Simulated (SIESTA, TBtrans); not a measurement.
# Transport through 5 atomic layers of CdS(001), S-terminated, between Al(100) leads (relaxed at zero bias, lead layers held), first of a series, part 2 of 3

How does the conductance change along a series of junctions, the first being 5 atomic layers of CdS(001), S-terminated, between Al(100) leads (relaxed at zero bias, lead layers held)? The current runs along the third cell vector; the first and last atoms are layers of the leads.

SIESTA 5.4.2 and TBtrans 5.4.2; PBE, numerical atomic orbitals (DZP), PseudoDojo norm-conserving files converted to PSML; Green functions with half-infinite leads (the session's first sound run).

So far. Step 2 (Relaxation with the leads held): The path lists 9 of the run's 10 geometries; the energy of the last one is missing from the table. From the first geometry to the last the energy changes by -1.87 eV. Step 3 (Bulk run of the lead): SIESTA lists orbital radii in bohr. The longest on the lead's atoms, 7.97 bohr, is 4.22 Å, so two such orbitals overlap up to 8.43 Å; the nearest atoms of layers two apart are 10.30 Å apart.

## 4. The junction at zero bias, 31 atoms, case layers 5

This step: PBE, numerical atomic orbitals (DZP), PseudoDojo norm-conserving files converted to PSML; periodic run of the junction (SIESTA 5.4.2).

System of this step: 5 atomic layers of CdS(001), S-terminated, between Al(100) leads as built, then relaxed. The cell holds 31 atoms: 26 Al, 3 S and 2 Cd. Its edges and angles: a = 4.040 Å, b = 4.040 Å, c = 32.746 Å, α = 90.0°, β = 90.0°, γ = 90.0°. Regions: left electrode layer, 8 atoms (8 Al); scattering region, 15 atoms (10 Al, 3 S and 2 Cd); right electrode layer, 8 atoms (8 Al). The structure's axis is c.

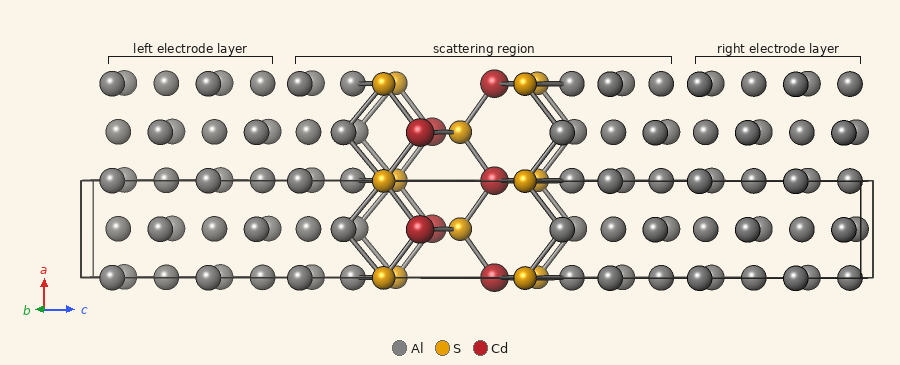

The cell of this step (aluminium grey, sulfur orange, cadmium red). 2×1×1 cells are drawn. Some periodic images of atoms are drawn too.

The junction runs as a periodic cell, and its Hamiltonian is saved for the transmission.

Input file DEV.fdf:

```
SystemLabel DEV
NumberOfAtoms 31
NumberOfSpecies 3
%block ChemicalSpeciesLabel
  1 13 Al
  2 16 S
  3 48 Cd
%endblock ChemicalSpeciesLabel
LatticeConstant 1.0 Ang
%block LatticeVectors
  4.040000 0.000000 0.000000
  0.000000 4.040000 0.000000
  0.000000 0.000000 32.746291
%endblock LatticeVectors
AtomicCoordinatesFormat Ang
%block AtomicCoordinatesAndAtomicSpecies
  0.000000 0.000000 1.010000 1
  2.020000 2.020000 1.010000 1
  2.020000 0.000000 3.030000 1
  0.000000 2.020000 3.030000 1
  0.000000 0.000000 5.050000 1
  2.020000 2.020000 5.050000 1
  2.020000 0.000000 7.070000 1
  0.000000 2.020000 7.070000 1
  -0.000000 -0.000000 8.889904 1
  2.020000 2.020000 8.997268 1
  2.020000 -0.000000 10.723604 1
  -0.000000 2.020000 10.861327 1
  -0.000000 0.000000 12.407776 2
  2.020000 -0.000000 13.939166 3
  2.020000 2.020000 15.371058 2
  0.000000 2.020000 16.806876 3
  -0.000000 -0.000000 18.347616 2
  2.020000 0.000000 19.906667 1
  0.000000 2.020000 20.056652 1
  0.000000 -0.000000 21.919840 1
  2.020000 2.020000 21.802432 1
  2.020000 -0.000000 23.814931 1
  0.000000 2.020000 23.808520 1
  0.000000 0.000000 25.676291 1
  2.020000 2.020000 25.676291 1
  2.020000 0.000000 27.696291 1
  0.000000 2.020000 27.696291 1
  0.000000 0.000000 29.716291 1
  2.020000 2.020000 29.716291 1
  2.020000 0.000000 31.736291 1
  0.000000 2.020000 31.736291 1
%endblock AtomicCoordinatesAndAtomicSpecies
XC.Functional GGA
XC.Authors PBE
PAO.BasisSize DZP
PAO.EnergyShift 0.01 Ry
PAO.SplitNorm 0.15
Mesh.Cutoff 250 Ry
ElectronicTemperature 300 K
Spin non-polarized
MaxSCFIterations 200
SCF.MustConverge true
SCF.DM.Tolerance 0.0001
SCF.H.Tolerance 0.001 eV
SCF.Mixer.Method Pulay
SCF.Mixer.Weight 0.05
SCF.Mixer.History 10
WriteMullikenPop 1
%block kgrid.MonkhorstPack
  6 0 0 0.0
  0 6 0 0.0
  0 0 2 0.0
%endblock kgrid.MonkhorstPack
%block TS.Elecs
  Left
  Right
%endblock TS.Elecs
%block TS.Elec.Left
  HS ELEC.TSHS
  DM-init bulk
  chemical-potential Left
  semi-inf-direction -A3
  electrode-position 1
  bulk true
  Eta 0.0001 eV
  Out-of-core true
  tbt.Out-of-core false
%endblock TS.Elec.Left
%block TS.Elec.Right
  HS ELEC.TSHS
  DM-init bulk
  chemical-potential Right
  semi-inf-direction +A3
  electrode-position end -1
  bulk true
  Eta 0.0001 eV
  Out-of-core true
  tbt.Out-of-core false
%endblock TS.Elec.Right
%block TS.ChemPots
  Left
  Right
%endblock TS.ChemPots
%block TS.ChemPot.Left
  mu V/2
  contour.eq
    begin
      C-Left
      T-Left
    end
%endblock TS.ChemPot.Left
%block TS.Contour.C-Left
  part circle
  from -130.0 eV + V/2 to -10 kT + V/2
  points 40
  method g-legendre
%endblock TS.Contour.C-Left
%block TS.Contour.T-Left
  part tail
  from prev to inf
  points 10
  method g-fermi
%endblock TS.Contour.T-Left
%block TS.ChemPot.Right
  mu -V/2
  contour.eq
    begin
      C-Right
      T-Right
    end
%endblock TS.ChemPot.Right
%block TS.Contour.C-Right
  part circle
  from -130.0 eV - V/2 to -10 kT - V/2
  points 40
  method g-legendre
%endblock TS.Contour.C-Right
%block TS.Contour.T-Right
  part tail
  from prev to inf
  points 10
  method g-fermi
%endblock TS.Contour.T-Right
TS.Elecs.Neglect.Principal true
TS.Contours.Eq.Pole 2.5 eV
%block TS.Contours.nEq
  neq
%endblock TS.Contours.nEq
%block TS.Contour.nEq.neq
  part line
  from -|V|/2 - 5 kT to |V|/2 + 5 kT
  delta 0.02 eV
  method mid-rule
%endblock TS.Contour.nEq.neq
Diag.ParallelOverK true
SaveElectrostaticPotential true
DM.UseSaveDM true
SolutionMethod diagon
TS.HS.Save true
```

On the command line:

```sh
> OMP_NUM_THREADS=1 mpirun -n 4 siesta DEV.fdf > s0.scf0.out
```

What it wrote:

```text
[set-up: chosen lines alone; mixer, timer, moment and ruler lines and repeats of a warning are left out throughout]
                           *  WELCOME TO SIESTA  *
reinit: Reading from file DEV.fdf
reinit: System Label: DEV
Semicore shell(s) with  8 electrons included in the valence for Cd
# WARNING: This information might be incomplete!
siesta: System type = bulk
initatomlists: Number of atoms, orbitals, and projectors:     31   415   558
redata: Spin configuration                          = none
redata: Mesh Cutoff                                 =   250.0000 Ry
redata: Max. number of SCF Iter                     =      200
Total number of electrons:   136.000000
siesta: k-grid: Number of k-points = 46
Attempting to read DM from file... Failed...
InitMesh: MESH = 40 x 40 x 320 = 512000
InitMesh: Mesh cutoff (required, used) =   250.000   263.923 Ry
[...]
iscf     Eharris(eV)        E_KS(eV)     FreeEng(eV)     dDmax    Ef(eV) dHmax(eV)
   scf:    1   -11669.591913   -11971.112418   -11971.143311  1.805934 -4.348349 78.825877
   scf:    2    -8816.347266   -11146.671399   -11146.698279  0.448980 -4.013724189.575496
   scf:    3   -11902.174771   -12063.429797   -12063.463899  0.368096 -4.088866 30.107532
   scf:    4   -12077.743216   -12073.276609   -12073.310354  0.061432 -4.022413 15.272494
   scf:    5   -12073.362905   -12074.010975   -12074.043820  0.021138 -4.011274 13.269326
   scf:    6   -12077.260777   -12076.430095   -12076.462132  0.088533 -3.974240  4.021861
   scf:    7   -12073.492142   -12076.284207   -12076.314741  0.116441 -4.006264  9.019510
   scf:    8   -12077.620650   -12077.771211   -12077.802427  0.042492 -3.990158  1.516315
   scf:    9   -12074.583864   -12076.686085   -12076.717445  0.046244 -3.992340  6.721529
   scf:   10   -12078.015022   -12077.903272   -12077.933897  0.035502 -4.016236  0.454644
   scf:   11   -12077.709594   -12077.839748   -12077.870560  0.010630 -4.013961  1.756435
   scf:   12   -12077.940950   -12077.905144   -12077.935736  0.008345 -4.022298  0.648358
   scf:   13   -12077.860364   -12077.903911   -12077.934262  0.011042 -4.034239  0.814091
   scf:   14   -12077.918184   -12077.916972   -12077.947440  0.003382 -4.034286  0.044110
   scf:   15   -12077.917621   -12077.917319   -12077.947804  0.001622 -4.036687  0.037952
   scf:   16   -12077.917755   -12077.917557   -12077.948060  0.001940 -4.039607  0.022046
   scf:   17   -12077.917653   -12077.917606   -12077.948107  0.000254 -4.040027  0.023372
   scf:   18   -12077.917712   -12077.917661   -12077.948158  0.000372 -4.040637  0.024410
   scf:   19   -12077.917831   -12077.917753   -12077.948234  0.000817 -4.041971  0.004178
   scf:   20   -12077.917776   -12077.917765   -12077.948243  0.000213 -4.042250  0.003213
   scf:   21   -12077.917778   -12077.917772   -12077.948246  0.000151 -4.042423  0.002364
   scf:   22   -12077.917782   -12077.917777   -12077.948248  0.000137 -4.042598  0.001337
   scf:   23   -12077.917783   -12077.917780   -12077.948249  0.000086 -4.042681  0.000944
SCF Convergence by DM+H criterion
max |DM_out - DM_in|         :     0.0000863032
max |H_out - H_in|      (eV) :     0.0009438970
SCF cycle converged after 23 iterations
[...]
siesta: E_KS(eV) =           -12077.9178
[...]
Max    0.634398    constrained
[...]
siesta: Final energy (eV):
siesta:  Band Struct. =   -2460.130132
siesta:       Kinetic =    4285.728537
siesta:       Hartree =   17386.690030
siesta:         Edftu =       0.000000
siesta:       Eso     =       0.000000
siesta:    Ext. field =       0.000000
siesta:         Exch. =   -2143.926004
siesta:         Corr. =    -207.467714
siesta:     Bulk bias =       0.000000
siesta:   Exch.-corr. =   -2351.393718
siesta:  Ion-electron =  -39346.447768
siesta:       Ion-ion =    7947.505139
siesta:       Ekinion =       0.000000
siesta: D3 dispersion =       0.000000
siesta:         Total =  -12077.917780
siesta:         Fermi =      -4.042681
siesta: Atomic forces (eV/Ang):
siesta:      1   -0.000000   -0.000000   -0.000882
siesta:      2    0.000000   -0.000000    0.015970
siesta:      3    0.000000   -0.000000    0.018165
siesta:      4   -0.000000    0.000000    0.002728
siesta:      5   -0.000000    0.000000   -0.147954
siesta:      6    0.000000    0.000000   -0.007552
siesta:      7   -0.000000   -0.000000   -0.562476
siesta:      8    0.000000    0.000000   -0.597445
siesta:      9    0.000000   -0.000000    0.081712
siesta:     10   -0.000000    0.000000    0.079436
siesta:     11    0.000000   -0.000000   -0.123269
siesta:     12    0.000000   -0.000000   -0.137207
siesta:     13    0.000000    0.000000    0.533853
siesta:     14   -0.000000   -0.000000    0.125010
siesta:     15    0.000000    0.000000    0.027370
siesta:     16    0.000000    0.000000   -0.066041
siesta:     17   -0.000000    0.000000   -0.445487
siesta:     18    0.000000    0.000000    0.249635
siesta:     19   -0.000000   -0.000000    0.243774
siesta:     20    0.000000    0.000000   -0.019146
siesta:     21   -0.000000    0.000000    0.002264
siesta:     22    0.000000    0.000000   -0.272589
siesta:     23   -0.000000   -0.000000   -0.236048
siesta:     24    0.000000    0.000000    0.634398
siesta:     25   -0.000000   -0.000000    0.498433
siesta:     26    0.000000    0.000000    0.044473
siesta:     27   -0.000000   -0.000000    0.023278
siesta:     28    0.000000    0.000000    0.038773
siesta:     29    0.000000    0.000000    0.033358
siesta:     30   -0.000000    0.000000   -0.015999
siesta:     31   -0.000000    0.000000   -0.021068
siesta: ----------------------------------------
siesta:    Tot    0.000000    0.000000   -0.000532
[...]
WARNING: BASIS_ENTHALPY and BASIS_HARRIS_ENTHALPY files are deprecated. They will be removed in future releases.
[...]
Mulliken Atomic Populations:
Atom #   charge [q] valence [e]  Species
     1    -0.003789    3.003789  Al
     2    -0.003321    3.003321  Al
     3    -0.003931    3.003931  Al
     4    -0.003714    3.003714  Al
     5    -0.005399    3.005399  Al
     6    -0.018693    3.018693  Al
     7     0.047371    2.952629  Al
     8     0.040027    2.959973  Al
     9     0.120920    2.879080  Al
    10     0.051264    2.948736  Al
    11    -0.150532    3.150532  Al
    12    -0.199120    3.199120  Al
    13    -0.025319    6.025319  S
    14     0.262407   19.737593  Cd
    15    -0.222929    6.222929  S
    16     0.262080   19.737920  Cd
    17    -0.025269    6.025269  S
    18    -0.201353    3.201353  Al
    19    -0.145208    3.145208  Al
    20     0.091082    2.908918  Al
    21     0.037987    2.962013  Al
    22     0.040125    2.959875  Al
    23     0.056778    2.943222  Al
    24     0.028851    2.971149  Al
    25     0.015710    2.984290  Al
    26    -0.015007    3.015007  Al
    27    -0.017604    3.017604  Al
    28    -0.005115    3.005115  Al
    29    -0.004549    3.004549  Al
    30    -0.001893    3.001893  Al
    31    -0.001858    3.001858  Al
--------------------
 Total     0.000000
[...]
Job completed
Job completed
```

Wall time 2.3 min (4 MPI ranks of Arm Neoverse V2, shared host); peak memory 1.6 GiB.

This step gave:

| Item | Value |
| --- | --- |
| free energy | -12077.9482 eV |
| Fermi energy | -4.043 eV |
| orbitals | 415 |
| lead step | -0.1112 eV |

This run is periodic; the leads' self-energies come in only at the next step. Counted from each run's Fermi level, the end layer's on-site energies lie 0.11 eV from those of the bulk electrode, a step that scatters a little. The largest force on an atom between the electrode layers is 0.53 eV/Å.

## 5. T(E) at 0 V, 31 atoms, case layers 5

This step: PBE, numerical atomic orbitals (DZP), PseudoDojo norm-conserving files converted to PSML; Hamiltonian of the periodic cell between leads' self-energies (TBtrans 5.4.2).

T(E) comes from the Green function of the saved Hamiltonian with both leads attached, energy by energy.

Input file TBT.fdf:

```
TS.Voltage 0 eV
TBT.HS DEV.TSHS
%block TBT.k
  12 0 0 0.0
  0 12 0 0.0
  0 0 1 0.0
%endblock TBT.k
%block TBT.Contour.line
  from -1.02 eV to 1.02 eV
  delta 0.04 eV
  method mid-rule
%endblock TBT.Contour.line
TBT.T.Bulk true
TBT.DOS.Gf true
TBT.T.Eig 0
TBT.Elecs.Eta 0.0001 eV
%include DEV.fdf
```

On the command line:

```sh
> OMP_NUM_THREADS=1 mpirun -n 4 tbtrans TBT.fdf > s0.tbt0.out
```

What it wrote:

```text
[set-up: chosen lines alone; mixer, timer, moment and ruler lines and repeats of a warning are left out throughout]
                           *  WELCOME TO TBtrans  *
reinit: Reading from file TBT.fdf
reinit: System Label: DEV
tbt: Number of transport k-points = 74
tbt: Electronic temperature (reference)             =  300.0000 K
tbt: No applied bias
tbt:           >> Electrodes <<
tbt: >> Left
tbt:   Chemical shift                               =    0.000000 eV
tbt:   Electronic temperature                       =  300.000000 K
tbt:   Electrode self-energy imaginary Eta          =  0.1000E-03 eV
tbt: >> Right
tbt:   Chemical shift                               =    0.000000 eV
tbt:   Electronic temperature                       =  300.000000 K
tbt:   Electrode self-energy imaginary Eta          =  0.1000E-03 eV
ts:              >> TBtrans contour <<
 Left principal cell is perfect!
 Right principal cell is perfect!
Region (15): [A]-device
  [ 9 -- 23 ]
  [ 1 -- 8 ]
  [ 9 -- 14 ]
  [ 24 -- 31 ]
  [ 17 -- 23 ]
Region (3): [TRI] device region
tbt: [memory] sum of electrode and sparse: 21.397 MB
tbt: Estimated file size of DEV.TBT.nc: 6.026 MB
[...]
Currents (ensure entire Fermi function window):
Left -> Right, V [V] / I [A]:  0.00000     V /  0.00000     A
Left -> Right, V [V] / P [W]:  0.00000     V /  0.00000     W
```

Wall time 1.9 min (4 MPI ranks); peak memory 0.25 GiB.

Numbers from this step:

```yaml
transmission_at_the_fermi_level: 0.1868
open_channels_of_the_lead: 3.173
conductance: 0.1573 G₀
conductance_per_area: 7.47e13 S/m²
```

One spin. Transmission against energy, zero at the Fermi level:

```
energy (eV)  transmission
     -1.000        0.0613
     -0.920        0.0524
     -0.800        0.0710
     -0.720        0.0766
     -0.600        0.0618
     -0.520        0.0788
     -0.400         0.121
     -0.320         0.110
     -0.200         0.108
     -0.120         0.121
      0.000         0.187
      0.120         0.111
      0.200         0.144
      0.320         0.134
      0.400         0.174
      0.480         0.242
      0.600         0.242
      0.720         0.262
      0.800         0.340
      0.880         0.363
      1.000         0.425
```

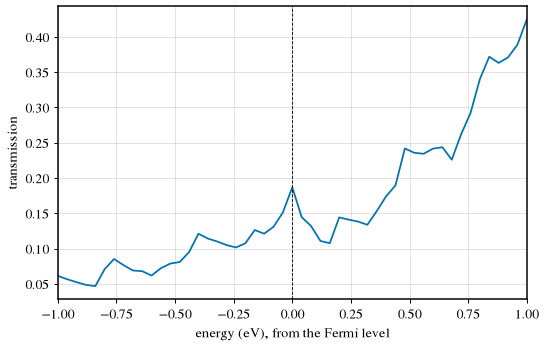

Transmission, plotted against energy.

At the mean Fermi level; k in fractions of b1, b2. Transmission by k, the first 40 of 74 rows:

```
      k1       k2    weight         t
 -0.4167        0   0.01389   0.07006
 -0.3333        0   0.01389   0.07988
   -0.25        0   0.01389    0.1048
 -0.1667        0   0.01389    0.2382
-0.08333        0   0.01389    0.2649
       0        0  0.006944    0.9428
     0.5        0  0.006944   3.85e-5
 -0.4167  0.08333   0.01389    0.2336
 -0.3333  0.08333   0.01389   0.06419
   -0.25  0.08333   0.01389    0.1685
 -0.1667  0.08333   0.01389    0.9583
-0.08333  0.08333   0.01389    0.4613
       0  0.08333   0.01389    0.1611
 0.08333  0.08333   0.01389    0.4613
  0.1667  0.08333   0.01389    0.9583
    0.25  0.08333   0.01389    0.1685
  0.3333  0.08333   0.01389   0.06419
  0.4167  0.08333   0.01389    0.2336
     0.5  0.08333   0.01389  0.004173
 -0.4167   0.1667   0.01389   0.04771
 -0.3333   0.1667   0.01389      0.16
   -0.25   0.1667   0.01389    0.1022
 -0.1667   0.1667   0.01389    0.2838
-0.08333   0.1667   0.01389    0.9979
       0   0.1667   0.01389    0.2332
 0.08333   0.1667   0.01389    0.9979
  0.1667   0.1667   0.01389    0.2838
    0.25   0.1667   0.01389    0.1022
  0.3333   0.1667   0.01389      0.16
  0.4167   0.1667   0.01389   0.04771
     0.5   0.1667   0.01389  0.009207
 -0.4167     0.25   0.01389   0.04322
 -0.3333     0.25   0.01389    0.1472
   -0.25     0.25   0.01389   0.07413
 -0.1667     0.25   0.01389     0.102
-0.08333     0.25   0.01389    0.7504
       0     0.25   0.01389   0.09435
 0.08333     0.25   0.01389    0.7504
  0.1667     0.25   0.01389     0.102
    0.25     0.25   0.01389   0.07413
```

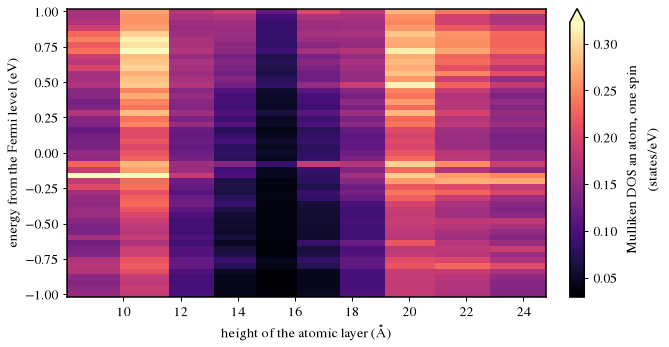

Mulliken DOS an atom, one spin over height of the atomic layer and energy from the Fermi level.

One spin. Open channels of the lead against energy, zero at the Fermi level:

```
energy (eV)  open channels of the lead
     -1.000                       3.09
     -0.800                       3.09
     -0.600                       3.06
     -0.400                       3.06
     -0.200                       3.26
      0.000                       3.17
      0.200                       3.13
      0.400                       3.35
      0.600                       3.66
      0.800                       3.60
      1.000                       3.66
```

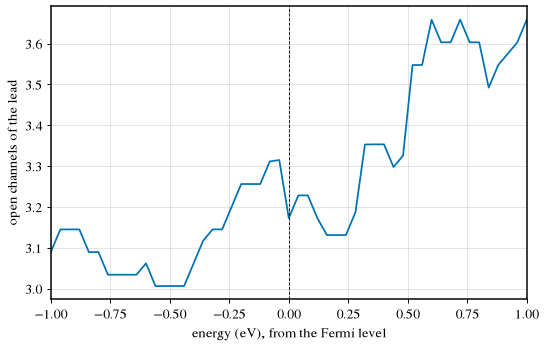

Open channels of the lead, plotted against energy.

One spin; device region. Density of states, device against energy, zero at the Fermi level; read off at these points:

```
energy (eV)  density of states, device (states/eV)
     -1.000                                   2.00
     -0.840                                   2.17
     -0.680                                   2.12
     -0.520                                   2.02
     -0.400                                   2.08
     -0.240                                   2.51
     -0.160                                   3.61
     -0.080                                   3.23
      0.000                                   2.29
      0.080                                   2.16
      0.240                                   2.36
      0.280                                   2.76
      0.400                                   2.46
      0.480                                   3.10
      0.520                                   2.76
      0.680                                   2.97
      0.720                                   3.50
      0.840                                   3.33
      1.000                                   3.22
```

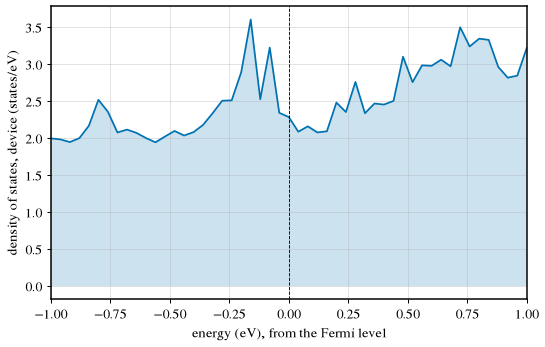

Density of states, device, plotted against energy.

The conductance is 0.157 G0. That is a thermal mean; T at the Fermi level itself gives 0.187 G0, and T(E) is not smooth near it. By hand: With G0 = 2e²/h = 77.48 µS, G = 0.157 × 77.48 µS = 12.2 µS, a resistance of 82.1 kΩ a cell. Per area that is a resistance of 0.0134 Ω µm².

(Part 2 of 3 ends here.)

[Logs are printed without paths, hosts, clocks, repeated set-up lines and the standing remarks that a program may print on its own settings, such as how far it seeks lower states.]

[Hosts, paths, dates, database ids (printed as entryN), source tags and the programs' standing remarks are cut or masked in the printed files.]

[The hand estimate by Mott's formula is printed only where it lies within 25 % of the full integral.]
